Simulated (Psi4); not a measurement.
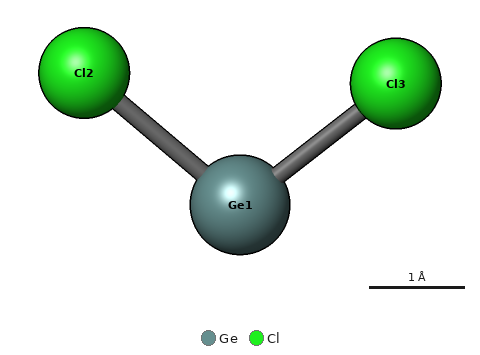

**Figure 1.** The structure (ball-and-stick view, seen at a tilt; atoms are numbered from 1 in the order of the input). Sticks mark near contacts. Bond lengths as drawn: Cl–Ge 2.16 Å.

## GeCl2: property calculation

The run: property calculation of GeCl2. Method and program: PW91/aug-cc-pVQZ, RKS (Psi4 1.11).

The run did not end well. The geometry comes from this level: GFN2-xTB.

**Input file (cl2ge.in)**
```
memory 1.6 GB

molecule geom {
  0 1
  Ge     0.004890    -0.007110    -0.931180
  Cl     1.647840    -0.018820     0.474730
  Cl    -1.652730     0.025930     0.456450
  symmetry c1
}

set {
  basis     aug-cc-pVQZ
  reference rks
  scf_type  df
  diis      false
  maxiter   60
}

e, wfn = energy('pw91', return_wfn=True)
oeprop(wfn, 'MBIS_CHARGES', 'LOWDIN_CHARGES', 'NO_OCCUPATIONS', 'MULLIKEN_CHARGES', title='PW91')
```

Launch command:
```bash
psi4 -n 1 cl2ge.in cl2ge.out
```

**Output**
```
Psi4 1.11 release

   => Loading Basis Set <=

    Name: AUG-CC-PVQZ
    Role: ORBITAL
    Keyword: BASIS

         ---------------------------------------------------------
                                   SCF
                              RKS Reference
                        1 Threads,   1525 MiB Core
         ---------------------------------------------------------

  ==> Geometry <==

    Molecular point group: c1
    Full point group: Cs

    Geometry (in Angstrom), charge = 0, multiplicity = 1:

       Center              X                  Y                   Z               Mass
    ------------   -----------------  -----------------  -----------------  -----------------
         GE          -0.003636124827    -0.679066044553    -0.000000000000    73.921177761000
         CL          -1.646593445487     0.726884166937     0.000000000000    34.968852682000
         CL           1.654279903838     0.708603644097     0.000000000000    34.968852682000

  Running in c1 symmetry.

  Rotational constants: A =      0.24042  B =      0.08849  C =      0.06468 [cm^-1]
  Rotational constants: A =   7207.53165  B =   2652.74046  C =   1939.06523 [MHz]
  Nuclear repulsion =  312.606017933749115

  Charge       = 0
  Multiplicity = 1
  Electrons    = 66
  Nalpha       = 33
  Nbeta        = 33

  ==> Algorithm <==

  SCF Algorithm Type is DF.
  DIIS disabled.
  MOM disabled.
  Fractional occupation disabled.
  Guess Type is SAD.
  Energy threshold   = 1.00e-06
  Density threshold  = 1.00e-06
  Integral threshold = 1.00e-12

  ==> Primary Basis <==

  Basis Set: AUG-CC-PVQZ
    Blend: AUG-CC-PVQZ
    Number of shells: 69
    Number of basis functions: 261
    Number of Cartesian functions: 337
    Spherical Harmonics?: true
    Max angular momentum: 4

  ==> DFT Potential <==

   => LibXC <=

    Version 7.1.2

   => Composite Functional: PW91 <=

    PW91 GGA Exchange-Correlation Functional

    Deriv               =              1
    GGA                 =           TRUE
    Meta                =          FALSE

    Exchange Hybrid     =          FALSE
    MP2 Hybrid          =          FALSE

   => Exchange Functionals <=

    1.0000    XC_GGA_X_PW91

   => Correlation Functionals <=

    1.0000    XC_GGA_C_PW91

   => LibXC Density Thresholds  <==

    XC_GGA_C_PW91:  1.00E-12
    XC_GGA_X_PW91:  1.00E-15

   => Molecular Quadrature <=

    Radial Scheme          =       TREUTLER
    Pruning Scheme         =           NONE
    Nuclear Scheme         =       TREUTLER

    Blocking Scheme        =         OCTREE
    BS radius alpha        =              1
    Pruning alpha          =              1
    Radial Points          =             75
    Spherical Points       =            302
    Total Points           =          66890
    Total Blocks           =            596
    Max Points             =            254
    Max Functions          =            260
    Weights Tolerance      =       1.00E-15

   => Loading Basis Set <=

    Name: (AUG-CC-PVQZ AUX)
    Role: JKFIT
    Keyword: DF_BASIS_SCF

  ==> Integral Setup <==

  DFHelper Memory: AOs need 0.342 GiB; user supplied 0.701 GiB.
  SCF_SUBTYPE=INCORE selected. In-core MEM_DF algorithm will be used.
  Using in-core AOs.

  ==> MemDFJK: Density-Fitted J/K Matrices <==

    J tasked:                   Yes
    K tasked:                    No
    wK tasked:                   No
    Memory [MiB]:               718
    Algorithm:                 Core
    Schwarz Cutoff:           1E-12
    Mask sparsity (%):       0.5226
    Fitting Condition:        1E-10

   => Auxiliary Basis Set <=

  Basis Set: (AUG-CC-PVQZ AUX)
    Blend: AUG-CC-PVQZ-JKFIT
    Number of shells: 152
    Number of basis functions: 638
    Number of Cartesian functions: 865
    Spherical Harmonics?: true
    Max angular momentum: 5

  Cached 100.0% of DFT collocation blocks in 0.416 [GiB].

  Minimum eigenvalue in the overlap matrix is 7.5878094058E-05.
  Reciprocal condition number of the overlap matrix is 1.0729023879E-05.
    Using symmetric orthogonalization.

  ==> Pre-Iterations <==

  SCF Guess: Superposition of Atomic Densities via on-the-fly atomic UHF (no occupation information).

   -------------------------
    Irrep   Nso     Nmo
   -------------------------
     A        261     261
   -------------------------
    Total     261     261
   -------------------------

  ==> Iterations <==

                           Total Energy        Delta E     RMS |[F,P]|

   @DF-RKS iter SAD: -2994.47229887908452   -2.99447e+03   0.00000e+00
   @DF-RKS iter   1: -2996.24605021947536   -1.77375e+00   1.02688e-02 ADIIS
   @DF-RKS iter   2: -2987.47592797282005    8.77012e+00   3.14719e-02 ADIIS
   @DF-RKS iter   3: -2997.18353391442361   -9.70761e+00   6.73111e-03 ADIIS
   @DF-RKS iter   4: -2997.54175030818442   -3.58216e-01   2.88423e-03 ADIIS
   @DF-RKS iter   5: -2997.61264578553937   -7.08955e-02   1.57395e-03 ADIIS
   @DF-RKS iter   6: -2997.69507800163183   -8.24322e-02   1.07301e-03 ADIIS
   @DF-RKS iter   7: -2997.70208520636061   -7.00720e-03   9.85651e-04 ADIIS
   @DF-RKS iter   8: -2997.71481787552057   -1.27327e-02   2.45375e-04 ADIIS
   @DF-RKS iter   9: -2997.71180867731573    3.00920e-03   4.11767e-04 ADIIS
[... 41 lines of further cycles ...]
   @DF-RKS iter  51: -2997.71432865565157    1.26665e-03   2.03308e-04 ADIIS
   @DF-RKS iter  52: -2997.71559559451862   -1.26694e-03   9.00323e-05
   @DF-RKS iter  53: -2997.71433016660467    1.26543e-03   2.03211e-04 ADIIS
   @DF-RKS iter  54: -2997.71559523116230   -1.26506e-03   9.00847e-05
   @DF-RKS iter  55: -2997.71432829240484    1.26694e-03   2.03331e-04 ADIIS
   @DF-RKS iter  56: -2997.71559501017737   -1.26672e-03   9.01166e-05
   @DF-RKS iter  57: -2997.71432715256924    1.26786e-03   2.03405e-04 ADIIS
   @DF-RKS iter  58: -2997.71559487885315   -1.26773e-03   9.01356e-05
   @DF-RKS iter  59: -2997.71432647508982    1.26840e-03   2.03448e-04 ADIIS
   @DF-RKS iter  60: -2997.71559480462702   -1.26833e-03   9.01463e-05

PsiException: Could not converge SCF iterations in 60 iterations.

  Failed to converge.

psi4.driver.p4util.exceptions.SCFConvergenceError: Could not converge SCF iterations in 60 iterations.

Printing out the relevant lines from the Psithon --> Python processed input file:
    core.set_global_option("BASIS", "aug-cc-pVQZ")
    core.set_global_option("REFERENCE", "rks")
    core.set_global_option("SCF_TYPE", "df")
    core.set_global_option("DIIS", "false")
    core.set_global_option("MAXITER", 60)
--> e, wfn = energy('pw91', return_wfn=True)
    oeprop(wfn, 'MBIS_CHARGES', 'LOWDIN_CHARGES', 'NO_OCCUPATIONS', 'MULLIKEN_CHARGES', title='PW91')

!------------------------------------------------------!
!                                                      !
!  Could not converge SCF iterations in 60 iterations. !
!                                                      !
!------------------------------------------------------!

    Psi4 run time: 0:00:32.75
```

**What the run reported**

- outcome: not converged
- hardware: 1 thread of AMD EPYC (Zen 5), 16 GiB of memory available, shared host
- wall time: 34 s
- peak memory: 1.4 GiB

**Diagnosis**

Settings chosen away from the usual ones: diis set to false. The run did not converge: “Could not converge SCF iterations in 60 iterations.” Its last values are not results.
